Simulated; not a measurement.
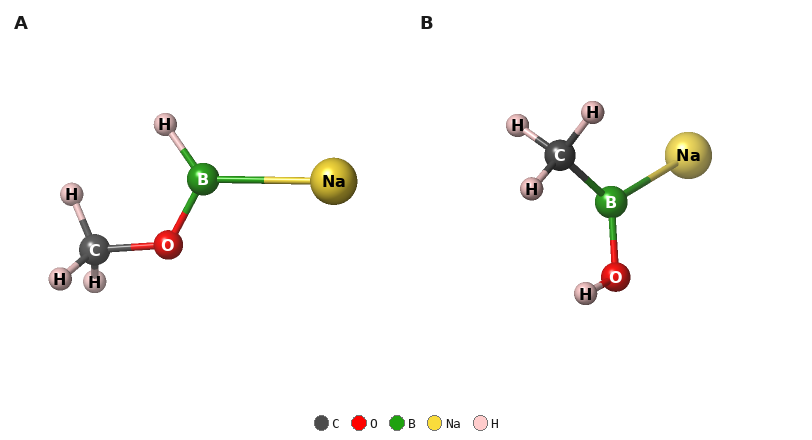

2 stationary structures of one formula. Geometries: PBE0-D4/def2-TZVP. Electronic energies: RHF-CCSD(T) (frozen core)/def2-TZVPP, without zero-point energy. No frequency run is at hand to confirm each as a minimum. Each is one conformer, not always the lowest.

> Rank them by energy, lowest first.

B is lowest (Cs); A lies 23.3 kcal/mol above it (Cs).

Give E(B) − E(A) in kcal/mol at these levels too: PBE0-D4/def2-TZVP; B3LYP-D4/def2-TZVPP; PBE-D4/def2-TZVPP; PBE0-D4/def2-TZVPP; ωB97M-V/def2-TZVPP; RHF-CCSD(T) (frozen core)/def2-TZVPP; r2SCAN-D4/def2-TZVPP.

| level | E(B) − E(A) (kcal/mol) |
| --- | --- |
| PBE0-D4/def2-TZVP | −23.2 |
| B3LYP-D4/def2-TZVPP | −22.4 |
| PBE-D4/def2-TZVPP | −23.9 |
| PBE0-D4/def2-TZVPP | −24.0 |
| ωB97M-V/def2-TZVPP | −23.7 |
| RHF-CCSD(T) (frozen core)/def2-TZVPP | −23.3 |
| r2SCAN-D4/def2-TZVPP | −24.0 |

Cost: 14 timed runs behind this (inputs of 8 atoms) took 2.3 to 63 s of wall time each (median 4.2 s), on 2 threads of Arm Neoverse V1. The hosts were shared, so the times are rough. The program was a development build.
